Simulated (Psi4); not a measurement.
Run report: C2H5O2 (charge −1), interaction calculation (part 1 of 2)

The run: interaction calculation of C2H5O2, charge −1, SMILES C.O=C[O-]. Method and program: SCAN/STO-3G, RKS (Psi4 1.11).

The geometry comes from this level: GFN2-xTB.

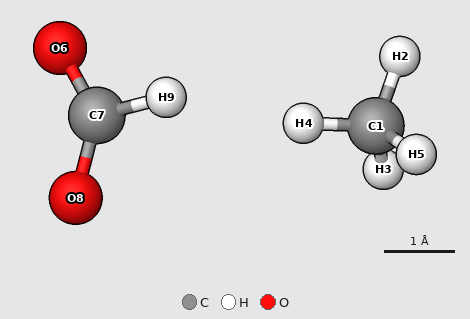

**Figure 1.** The input geometry (ball-and-stick view, seen at a tilt; atoms are numbered from 1 in the order of the input). Bond lengths as drawn: C–H 1.08 to 1.20 Å and C–O 1.23 Å.

## Key numbers

| quantity | value |
| --- | --- |
| outcome | converged |
| basis functions | 25 |
| hardware | 1 thread of AMD EPYC (Zen 3), 176 GiB of memory available, shared host |
| wall time | 21 s |
| peak memory | 0.51 GiB |

## Input file (calc.dat)
```
memory 1600 MB

molecule molecule1 {
  0 1
  C      0.320430     0.711580     1.626200
  H      0.462610    -0.098000     2.331770
  H     -0.574180     1.264770     1.883880
  H      0.212190     0.302880     0.627600
  H      1.177380     1.373770     1.654860
  --
  -1 1
  O     -0.896780    -2.033630    -1.984140
  C     -0.439100    -0.896280    -2.059040
  O     -0.787210     0.088230    -2.706010
  H      0.524660    -0.713320    -1.375120
  symmetry c1
  no_reorient
  no_com
}

set globals {
  basis STO-3G
  reference rks
}

energy("scan", bsse_type='nocp')
```

Launched with:
```bash
psi4 -n 1 calc.dat calc.out
```

## The program's output
```
Psi4 1.11 release

  //>>>>>>>>>>>>>>>>>>>>>>>>>>>>>>>>>>>//
  //   ManyBody Setup: N-Body Levels 2 //
  //<<<<<<<<<<<<<<<<<<<<<<<<<<<<<<<<<<<//

    Model chemistry "(auto)" (§A):          3
        Number of 1-body computations:      2 (nocp: 2, cp: 0, vmfc_compute: 0)
        Number of 2-body computations:      1 (nocp: 1, cp: 0, vmfc_compute: 0)

    -----------------------------------------------------------------------
                               Psi4 1.11 release

    h
    h
    h

    -----------------------------------------------------------------------

    Memory:     1.5 GiB
    Threads:    1
                ecpint, einsums, f̶o̶r̶t̶e̶, gauxc, gcp, g̶d̶m̶a̶, geometric, g̶p̶u̶_̶d̶f̶c̶c̶,
                i̶n̶t̶e̶g̶r̶a̶t̶o̶r̶x̶x̶, i̶p̶i̶, libefp, m̶d̶i̶, m̶p̶2̶d̶, m̶r̶c̶c̶, ooo,
                o̶p̶e̶n̶f̶e̶r̶m̶i̶o̶n̶p̶s̶i̶4̶, pcmsolver, p̶s̶i̶4̶f̶o̶c̶k̶c̶i̶, p̶s̶i̶x̶a̶s̶,
                p̶y̶e̶i̶n̶s̶u̶m̶s̶, r̶e̶s̶p̶, s̶i̶m̶i̶n̶t̶, s̶n̶s̶m̶p̶2̶,
                v̶2̶r̶d̶m̶_̶c̶a̶s̶s̶c̶f̶

   => Loading Basis Set <=

    Name: STO-3G
    Role: ORBITAL
    Keyword: BASIS

         ---------------------------------------------------------
                                   SCF
                              RKS Reference
                        1 Threads,   1525 MiB Core
         ---------------------------------------------------------

  ==> Geometry <==

    Molecular point group: c1
    Full point group: C1

    Geometry (in Bohr), charge = 0, multiplicity = 1:

       Center              X                  Y                   Z               Mass
    ------------   -----------------  -----------------  -----------------  -----------------
         C            0.605524942381     1.344691316353     3.073072625219    12.000000000000
         H            0.874206202898    -0.185193160295     4.406406687559     1.007825032230
         H           -1.085042946715     2.390068911695     3.560017253228     1.007825032230
         H            0.400980986561     0.572360248879     1.185992116337     1.007825032230
         H            2.224925745591     2.596049059370     3.127232175975     1.007825032230

  Running in c1 symmetry.

  Rotational constants: A =      5.33921  B =      0.30493  C =      0.30492 [cm^-1]
  Rotational constants: A = 160065.62670  B =   9141.67580  C =   9141.32315 [MHz]
  Nuclear repulsion =   13.516064589641090

  Charge       = 0
  Multiplicity = 1
  Electrons    = 10
  Nalpha       = 5
  Nbeta        = 5

  ==> Algorithm <==

  SCF Algorithm Type is DF.
  DIIS enabled.
  MOM disabled.
  Fractional occupation disabled.
  Guess Type is SAD.
  Energy threshold   = 1.00e-06
  Density threshold  = 1.00e-06
  Integral threshold = 1.00e-12

  ==> Primary Basis <==

  Basis Set: STO-3G
    Blend: STO-3G
    Number of shells: 7
    Number of basis functions: 9
    Number of Cartesian functions: 9
    Spherical Harmonics?: true
    Max angular momentum: 1

  ==> DFT Potential <==

   => LibXC <=

    Version 7.1.2

   => Composite Functional: SCAN <=

    Deriv               =              1
    GGA                 =           TRUE
    Meta                =           TRUE

    Exchange Hybrid     =          FALSE
    MP2 Hybrid          =          FALSE

   => Exchange Functionals <=

    1.0000   XC_MGGA_X_SCAN

   => Correlation Functionals <=

    1.0000   XC_MGGA_C_SCAN

   => LibXC Density Thresholds  <==

    XC_MGGA_C_SCAN:  1.00E-15
    XC_MGGA_X_SCAN:  1.00E-15

   => Molecular Quadrature <=

    Radial Scheme          =       TREUTLER
    Pruning Scheme         =           NONE
    Nuclear Scheme         =       TREUTLER

    Blocking Scheme        =         OCTREE
    BS radius alpha        =              1
    Pruning alpha          =              1
    Radial Points          =             75
    Spherical Points       =            302
    Total Points           =         109004
    Total Blocks           =            884
    Max Points             =            256
    Max Functions          =              9
    Weights Tolerance      =       1.00E-15

   => Loading Basis Set <=

    Name: (STO-3G AUX)
    Role: JKFIT
    Keyword: DF_BASIS_SCF

  ==> Integral Setup <==

  DFHelper Memory: AOs need 0.000 GiB; user supplied 1.046 GiB.
  SCF_SUBTYPE=INCORE selected. In-core MEM_DF algorithm will be used.
  Using in-core AOs.

  ==> MemDFJK: Density-Fitted J/K Matrices <==

    J tasked:                   Yes
    K tasked:                    No
    wK tasked:                   No
    Memory [MiB]:              1071
    Algorithm:                 Core
    Schwarz Cutoff:           1E-12
    Mask sparsity (%):       0.0000
    Fitting Condition:        1E-10

   => Auxiliary Basis Set <=

  Basis Set: (STO-3G AUX)
    Blend: DEF2-UNIVERSAL-JKFIT
    Number of shells: 49
    Number of basis functions: 147
    Number of Cartesian functions: 169
    Spherical Harmonics?: true
    Max angular momentum: 4

  Cached 100.0% of DFT collocation blocks in 0.071 [GiB].

  Minimum eigenvalue in the overlap matrix is 2.1706955688E-01.
  Reciprocal condition number of the overlap matrix is 9.3232617750E-02.
    Using symmetric orthogonalization.

  ==> Pre-Iterations <==

  SCF Guess: Superposition of Atomic Densities via on-the-fly atomic UHF (no occupation information).

   -------------------------
    Irrep   Nso     Nmo
   -------------------------
     A          9       9
   -------------------------
    Total       9       9
   -------------------------

  ==> Iterations <==

                           Total Energy        Delta E     RMS |[F,P]|

   @DF-RKS iter SAD:   -39.19568460238506   -3.91957e+01   0.00000e+00
   @DF-RKS iter   1:   -40.01229884383392   -8.16614e-01   2.20860e-03 ADIIS/DIIS
   @DF-RKS iter   2:   -40.01233761806104   -3.87742e-05   1.25947e-03 ADIIS/DIIS
   @DF-RKS iter   3:   -40.01241211497952   -7.44969e-05   3.11761e-04 ADIIS/DIIS
   @DF-RKS iter   4:   -40.01241702136234   -4.90638e-06   4.47151e-07 DIIS
   @DF-RKS iter   5:   -40.01241702137371   -1.13687e-11   4.10256e-08 DIIS
  Energy and wave function converged.

  ==> Post-Iterations <==

   Electrons on quadrature grid:
      Ntotal   =   10.0000018410 ; deviation = 1.841e-06

    Orbital Energies [Eh]
    ---------------------

    Doubly Occupied:

       1A     -9.836209     2A     -0.631709     3A     -0.329832
       4A     -0.329805     5A     -0.328870

    Virtual:

       6A      0.442116     7A      0.444183     8A      0.444304
       9A      0.479557

    Final Occupation by Irrep:
              A
    DOCC [     5 ]
    NA   [     5 ]
    NB   [     5 ]

  @DF-RKS Final Energy:   -40.01241702137371

   => Energetics <=

    Nuclear Repulsion Energy =             13.5160645896410898
    One-Electron Energy =                 -79.5989935612661412
    Two-Electron Energy =                  32.9820442561136815
    DFT Exchange-Correlation Energy =      -6.9115323058623392
    Empirical Dispersion Energy =           0.0000000000000000
    VV10 Nonlocal Energy =                  0.0000000000000000
    Total Energy =                        -40.0124170213737074

Computation Completed

Properties will be evaluated at   0.000000,   0.000000,   0.000000 [a0]

Properties computed using the SCF density matrix

 Multipole Moments:

 ------------------------------------------------------------------------------------
     Multipole            Electronic (a.u.)      Nuclear  (a.u.)        Total (a.u.)
 ------------------------------------------------------------------------------------

 L = 1.  Multiply by 2.5417464519 to convert [e a0] to [Debye]
 Dipole X            :         -6.0487809            6.0482196           -0.0005612
 Dipole Y            :        -13.4417214           13.4414330           -0.0002884
 Dipole Z            :        -30.7187916           30.7180840           -0.0007076
 Magnitude           :                                                    0.0009481

 ------------------------------------------------------------------------------------

	total time  =          3 seconds =       0.05 minutes

    Psi4 run time: 0:00:03.53

    -----------------------------------------------------------------------
                               Psi4 1.11 release

    h
    h
    h

    -----------------------------------------------------------------------

    Memory:     1.5 GiB
    Threads:    1
                ecpint, einsums, f̶o̶r̶t̶e̶, gauxc, gcp, g̶d̶m̶a̶, geometric, g̶p̶u̶_̶d̶f̶c̶c̶,
                i̶n̶t̶e̶g̶r̶a̶t̶o̶r̶x̶x̶, i̶p̶i̶, libefp, m̶d̶i̶, m̶p̶2̶d̶, m̶r̶c̶c̶, ooo,
                o̶p̶e̶n̶f̶e̶r̶m̶i̶o̶n̶p̶s̶i̶4̶, pcmsolver, p̶s̶i̶4̶f̶o̶c̶k̶c̶i̶, p̶s̶i̶x̶a̶s̶,
                p̶y̶e̶i̶n̶s̶u̶m̶s̶, r̶e̶s̶p̶, s̶i̶m̶i̶n̶t̶, s̶n̶s̶m̶p̶2̶,
                v̶2̶r̶d̶m̶_̶c̶a̶s̶s̶c̶f̶

  ==> Geometry <==

    Molecular point group: c1
    Full point group: C1

    Geometry (in Bohr), charge = -1, multiplicity = 1:

       Center              X                  Y                   Z               Mass
    ------------   -----------------  -----------------  -----------------  -----------------
         O           -1.694668594788    -3.843003740515    -3.749481194566    15.994914619570
         C           -0.829778741688    -1.693723731725    -3.891021681363    12.000000000000
         O           -1.487611303222     0.166730536049    -5.113617792750    15.994914619570
         H            0.991463708983    -1.347979439812    -2.598600189640     1.007825032230

  Running in c1 symmetry.

  Rotational constants: A =      0.40433  B =      0.05721  C =      0.05063 [cm^-1]
  Rotational constants: A =  12121.53918  B =   1715.01686  C =   1517.83331 [MHz]
  Nuclear repulsion =   63.268907636033283

  Charge       = -1
  Multiplicity = 1
  Electrons    = 24
  Nalpha       = 12
  Nbeta        = 12

  ==> Primary Basis <==

  Basis Set: STO-3G
    Blend: STO-3G
    Number of shells: 10
    Number of basis functions: 16
    Number of Cartesian functions: 16
    Spherical Harmonics?: true
    Max angular momentum: 1

   => Molecular Quadrature <=

    Radial Scheme          =       TREUTLER
    Pruning Scheme         =           NONE
    Nuclear Scheme         =       TREUTLER
```
